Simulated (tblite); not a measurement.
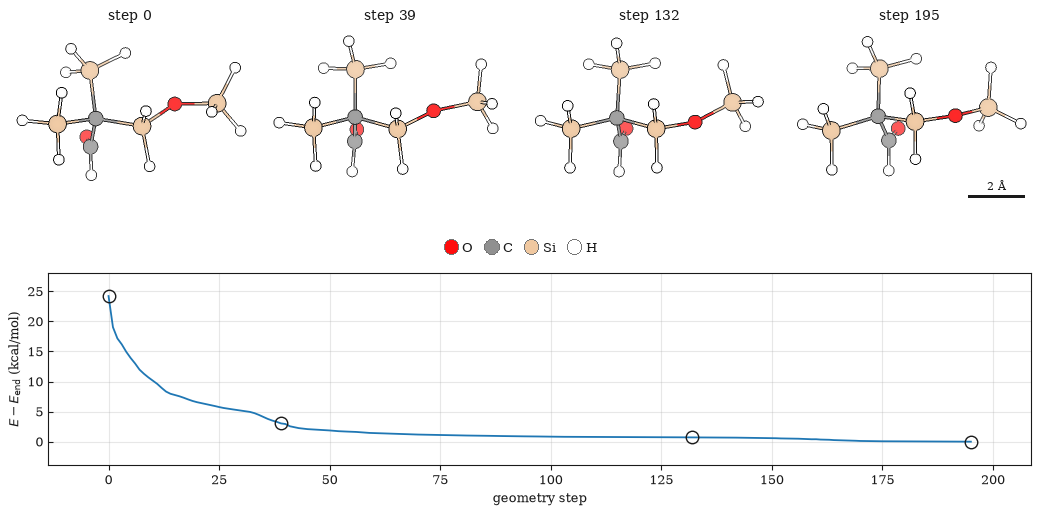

Frames of a relaxation of C2H12O2Si4, marked on the history of the run. The picture is a ball-and-stick view, seen at a tilt.

These are results of tblite 0.8.0, GFN2-xTB geometry optimisation, gas phase, not measurements. 

Q: Describe the path.

A: Over 195 geometry steps the energy falls by 24.2 kcal/mol. An H atom moves most after the best rigid fit: 1.92 Å. By element the largest moves are H 1.92 Å, O 1.30 Å, Si 0.94 Å, C 0.75 Å. Among the contacts that change: Si–Si 2.853 → 3.197 Å, O–Si 2.871 → 2.636 Å, O–Si 1.727 → 1.610 Å, O–Si 1.703 → 1.629 Å. Among the angles between lasting bonds that change: Si–O–Si 112.6° → 161.4°, Si–C–Si 104.7° → 115.1°, C–C–Si 110.2° → 101.9°. Among other motions, groups turn about O–Si by about 170°, O–Si by about 145°, C–Si by about 35°. The run took 3.7 s on 1 thread of Intel(R) Xeon(R) Processor @ 2.70GHz, with other jobs on the host. From step 0 to 39: an H atom moves most (0.80 Å), energy −21.2 kcal/mol. From step 39 to 132: an H atom moves most (0.68 Å), energy −2.32 kcal/mol. From step 132 to 195: H atoms move most (1.05 Å), energy −0.72 kcal/mol.

```csv
step,"E − E(0), kcal/mol"
0,0.00
1,-5.18
2,-7.04
3,-8.04
4,-9.27
5,-10.30
6,-11.21
7,-12.23
8,-12.92
9,-13.52
10,-14.05
20,-17.65
29,-18.94
39,-21.18
49,-22.30
59,-22.76
68,-23.00
78,-23.16
88,-23.28
98,-23.36
107,-23.43
117,-23.46
127,-23.48
137,-23.52
146,-23.58
156,-23.73
166,-24.01
176,-24.16
185,-24.20
195,-24.22
```
